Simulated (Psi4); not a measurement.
**BBrF2 (SMILES FB(F)Br) at DSD-PBEP86/aug-cc-pVDZ (density fitting for correlation)**

Aim: the vertical singlet–triplet gap of BBrF2 at DSD-PBEP86/aug-cc-pVDZ (density fitting for correlation), from 2 runs. 

The calculation is run with Psi4 1.11.

1 further run of the same task is left out (it didn't finish). Runs told in other sessions of the task aren't counted.

## (1) The structure to begin with

BBrF2 has 4 atoms, charge 0, and is taken as a singlet. SMILES: `FB(F)Br`. Geometry: relaxed at PBE0-D4/def2-TZVP.

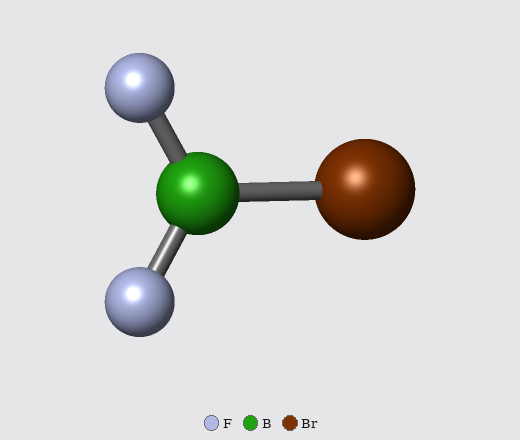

The structure, seen from a chosen angle (fluorine light blue, boron green, bromine brown).

## (2) A single-point energy at DSD-PBEP86/aug-cc-pVDZ (density fitting for correlation)

job.inp reads:

```
memory 2200 MB

molecule molecule1 {
  0 1
  F     -0.215650    -1.366490    -0.109870
  B     -0.127940    -0.063330    -0.022770
  F     -1.212420     0.659630    -0.144250
  Br     1.556010     0.770190     0.276890
  symmetry c1
}

set basis aug-cc-pVDZ
set puream true
set e_convergence 1e-09
set d_convergence 1e-08
set scf_type pk
set dft_radial_points 99
set dft_spherical_points 590
set num_frozen_docc 12

energy_value, wavefunction = energy('dsd-pbep86', return_wfn=True)
```

Started as:

```
psi4 -n 1 job.inp job.out
```

job.out:

```text
[...]
  Running in c1 symmetry.
[...]
  Nuclear repulsion =  222.994940053662901
[...]
  Multiplicity = 1
[...]
  Nalpha       = 29
  Nbeta        = 29
[...]
    Number of basis functions: 105
[...]
   @RKS iter   1: -2797.09484464745265   -1.96917e+00   6.67522e-03 DIIS/ADIIS
[...]
   @RKS iter  11: -2797.25107242076092   -2.72848e-12   1.48376e-09 DIIS
[...]
    Orbital Energies [Eh]
    ---------------------
    Doubly Occupied:
       1A   -487.584808     2A    -64.297281     3A    -57.806334
       4A    -57.805216     5A    -57.804880     6A    -25.797400
       7A    -25.797397     8A     -9.490012     9A     -7.495028
      10A     -7.174511    11A     -7.168266    12A     -7.166874
      13A     -3.040033    14A     -3.037681    15A     -3.036351
      16A     -3.030162    17A     -3.030101    18A     -1.550642
      19A     -1.520263    20A     -0.980209    21A     -0.774842
      22A     -0.726226    23A     -0.678576    24A     -0.674737
      25A     -0.616627    26A     -0.608509    27A     -0.508701
      28A     -0.420185    29A     -0.410657
[...]
  @RKS Final Energy: -2797.25107242076092
   => Energetics <=
    Nuclear Repulsion Energy =            222.9949400536629014
    One-Electron Energy =               -4337.2553687850813731
    Two-Electron Energy =                1349.9716480748677441
    DFT Exchange-Correlation Energy =     -32.9622917642097022
    Empirical Dispersion Energy =           0.0000000000000000
    VV10 Nonlocal Energy =                  0.0000000000000000
    Total Energy =                      -2797.2510724207609201
[...]
 Multipole Moments:
 ------------------------------------------------------------------------------------
     Multipole            Electronic (a.u.)      Nuclear  (a.u.)        Total (a.u.)
 ------------------------------------------------------------------------------------
 L = 1.  Multiply by 2.5417464519 to convert [e a0] to [Debye]
 Dipole X            :          3.4262554           -3.3408945            0.0853609
 Dipole Y            :          1.6959031           -1.6536659            0.0422372
 Dipole Z            :          0.6096891           -0.5945056            0.0151835
 Magnitude           :                                                    0.0964417
[...]
```

Run time: 25 s. Hardware: 1 thread of Intel Xeon Platinum 8375C at 2.90GHz (Ice Lake), shared host; peak memory 1.3 GiB.

## (3) The triplet, same level

input.json reads:

```json
{
 "schema_name": "qcschema_input",
 "schema_version": 1,
 "molecule": {
  "schema_name": "qcschema_molecule",
  "schema_version": 2,
  "symbols": ["F", "B", "F", "Br"],
  "geometry": [-0.40751944, -2.58229185, -0.20762421, -0.24177156, -0.11967636, -0.04302906, -2.29114175, 1.24652004, -0.27259299, 2.94043275, 1.45544816, 0.52324627],
  "molecular_charge": 0,
  "molecular_multiplicity": 3,
  "fix_symmetry": "c1",
  "fix_com": true,
  "fix_orientation": true
 },
 "driver": "energy",
 "model": {
  "method": "dsd-pbep86",
  "basis": "aug-cc-pVDZ"
 },
 "keywords": {
  "reference": "uks",
  "puream": true,
  "e_convergence": 1e-09,
  "d_convergence": 1e-08,
  "scf_type": "pk",
  "dft_radial_points": 99,
  "dft_spherical_points": 590,
  "num_frozen_docc": 12,
  "maxiter": 100
 }
}
```

Started as:

```
psi4 --qcschema input.json -n 1 --memory 2200MB
```

stdout:

```text
[...]
  Running in c1 symmetry.
[...]
  Nuclear repulsion =  222.994940131163503
[...]
  Multiplicity = 3
[...]
  Nalpha       = 30
  Nbeta        = 28
[...]
    Number of basis functions: 105
[...]
   @UKS iter   1: -2796.86541153518419   -1.73974e+00   6.03104e-03 DIIS/ADIIS
[...]
   @UKS iter  13: -2796.98879719160504   -4.54747e-12   6.80735e-09 DIIS
[...]
   @S^2 Observed:                2.010430963E+00
[...]
    Orbital Energies [Eh]
    ---------------------
    Alpha Occupied:
       1A   -487.704953     2A    -64.414372     3A    -57.928558
       4A    -57.921408     5A    -57.920831     6A    -25.726873
       7A    -25.726869     8A     -9.607895     9A     -7.373408
      10A     -7.303325    11A     -7.283051    12A     -7.278176
      13A     -3.162649    14A     -3.159397    15A     -3.154020
      16A     -3.141967    17A     -3.140824    18A     -1.484267
      19A     -1.455116    20A     -1.088634    21A     -0.720260
      22A     -0.662351    23A     -0.650828    24A     -0.635299
      25A     -0.575513    26A     -0.567602    27A     -0.533428
      28A     -0.532962    29A     -0.510228    30A     -0.147159
    Alpha Virtual:
[...]
  @UKS Final Energy: -2796.98879719160504
   => Energetics <=
    Nuclear Repulsion Energy =            222.9949401311635029
    One-Electron Energy =               -4334.8754783049671460
    Two-Electron Energy =                1347.8574594409653855
    DFT Exchange-Correlation Energy =     -32.9657184587662755
    Empirical Dispersion Energy =           0.0000000000000000
    VV10 Nonlocal Energy =                  0.0000000000000000
    Total Energy =                      -2796.9887971916045899
  UHF NO Occupations:
  HONO-2 :   28  A 1.9973083
  HONO-1 :   29  A 1.0000000
[...]
 Multipole Moments:
 ------------------------------------------------------------------------------------
     Multipole            Electronic (a.u.)      Nuclear  (a.u.)        Total (a.u.)
 ------------------------------------------------------------------------------------
 L = 1.  Multiply by 2.5417464519 to convert [e a0] to [Debye]
 Dipole X            :        -75.8090839           77.4183377            1.6092538
 Dipole Y            :        -37.5238252           38.3203575            0.7965323
 Dipole Z            :        -13.4901145           13.7765194            0.2864048
 Magnitude           :                                                    1.8182930
[...]
```

The result, in JSON:

```text
{
 "driver": "energy",
 "model": {
  "method": "dsd-pbep86",
  "basis": "aug-cc-pVDZ"
 },
 "success": true,
 "return_result": -2797.301293387288,
 "properties": {
  "calcinfo_nbasis": 105,
  "calcinfo_nmo": 105,
  "calcinfo_nalpha": 30,
  "calcinfo_nbeta": 28,
  "calcinfo_natom": 4,
  "nuclear_repulsion_energy": 222.9949401311635,
  "return_energy": -2797.301293387288,
  "scf_one_electron_energy": -4334.875478304967,
  "scf_two_electron_energy": 1347.8574594409654,
  "scf_xc_energy": -32.965718458766275,
  "scf_dipole_moment": [1.6092538324275552, 0.7965322738842389, 0.2864048253550422],
  "scf_total_energy": -2796.988797191605,
  "scf_iterations": 13
 }
}
```

It took 32 s on 1 thread of Intel Xeon Platinum 8375C at 2.90GHz (Ice Lake), shared host; peak memory 1.3 GiB.

## (4) Results

At DSD-PBEP86/aug-cc-pVDZ (density fitting for correlation), 12 core orbitals frozen:

| quantity | value |
| --- | --- |
| singlet: total energy | -2797.57417 Eh |
| singlet: HOMO energy (SCF part's orbitals) | -11.17 eV |
| singlet: LUMO energy (SCF part's orbitals) | 0.78 eV |
| singlet: HOMO–LUMO gap (SCF part's orbitals) | 11.95 eV |
| triplet: total energy | -2797.30129 Eh |
| triplet: HOMO energy (SCF part's orbitals) (highest over α and β) | -4.00 eV |
| triplet: ⟨S²⟩ | 2.010 |
| vertical energy of the triplet above the singlet | 7.425 eV |

**Reading.** At this shape the triplet lies 7.43 eV (171 kcal/mol) above the singlet.
